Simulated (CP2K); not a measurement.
Formaldehyde monohydrate has these distinct O atoms: O2 (bonded to C, takes 1 H bond) and O3 (bonded to 2 H, gives 1 H bond).

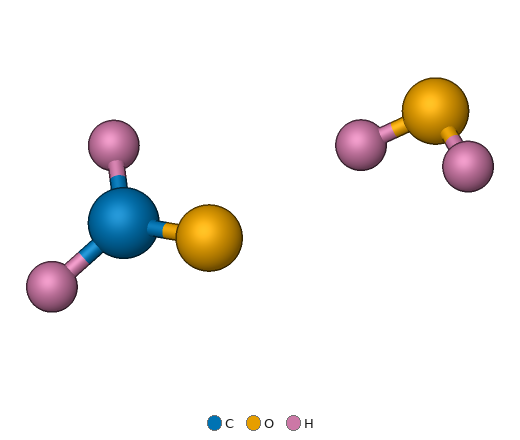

The molecule (carbon blue, oxygen orange, hydrogen pink).

```xyz
7

C     0.5192    1.4172    0.6554
O     0.3825    0.6179   -0.2545
O    -0.8990   -2.1296   -0.6205
H     0.1060    1.2278    1.6722
H     1.0688    2.3731    0.5036
H    -0.6597   -2.2511   -1.5533
H    -0.5178   -1.2553   -0.4029
```

Their partial O K spectra (CP2K XAS_TDP, all-electron GAPW, PBEh(45%), aug-cc-pVDZ, TDA, GW2X-corrected core level, no relativity) are given in random order, each times the number of alike atoms.

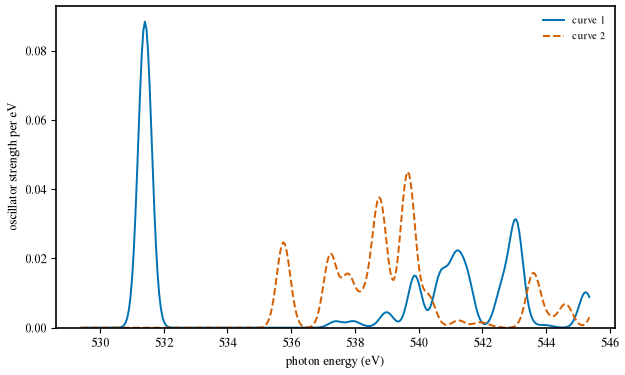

Gaussian full width 0.5 eV, oscillator strength per eV, alike atoms added, rows of zeros left out.

Q: Which curve belongs to which atom?

Curve 1: O2 (bonded to C, takes 1 H bond), leading line at 531.41 eV (f = 0.047 an atom), ionisation energy 539.35 eV, term value 7.94 eV. Curve 2: O3 (bonded to 2 H, gives 1 H bond), leading line at 535.76 eV (f = 0.012 an atom), ionisation energy 538.47 eV, term value 2.71 eV. The leading line of an atom is its first one with 35 % of the strongest within 2.5 eV of its lowest line over the strength cut. A line lies at the core ionisation energy, which rises as an atom loses charge to its neighbours or to a π system, less the term value, which is large for a low π* or σ* orbital with weight on that atom.

Measured cost: 14 s on 2 threads of Arm Neoverse V1, shared host (CP2K, core-level spectrum, PBEh(45%), all-electron, CH4O2, 7 atoms, basis aug-cc-pVDZ).

[Banner, clock and machine lines of the logs are left out without a mark of their own.]

[Logs are printed without paths, hosts, clocks, repeated set-up lines and the standing remarks that a program may print on its own settings, such as how far it seeks lower states.]

[Hosts, paths, dates, database ids (printed as entryN), source tags and the programs' standing remarks are cut or masked in the printed files.]
